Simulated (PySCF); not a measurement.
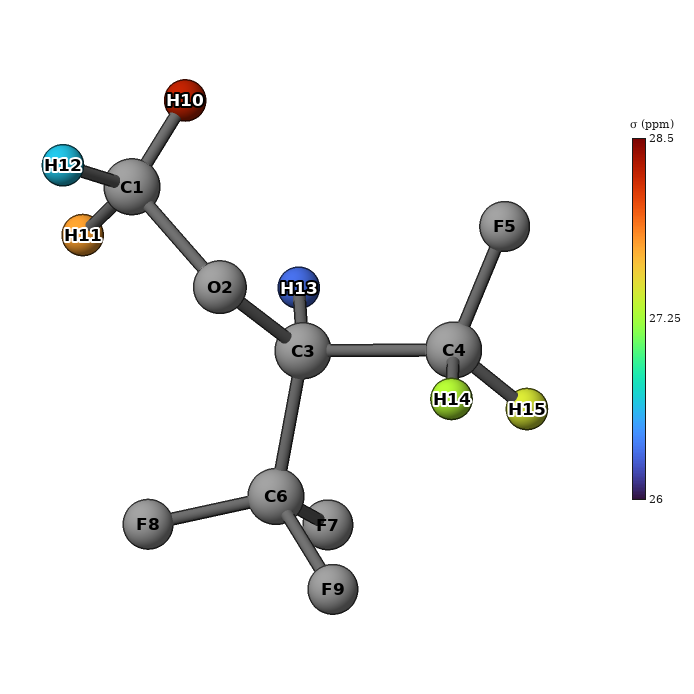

Atoms are coloured by their isotropic NMR shieldings (H only, the others grey). Geometry: a frame of a GFN2-xTB molecular-dynamics simulation, not a minimum. Level of theory: GIAO PBE0/pcSseg-1 NMR shielding, non-relativistic, gas phase (PySCF 2.14.0).

Give the isotropic NMR shieldings of the H atoms atom by atom.

```csv
atom,σ (ppm)
H10,28.26
H11,27.76
H12,26.66
H13,26.33
H14,27.32
H15,27.45
```

The PBE0/pcSseg-1 NMR shielding run behind this (15 atoms in its input) took 60 s on one thread (processor not recorded).
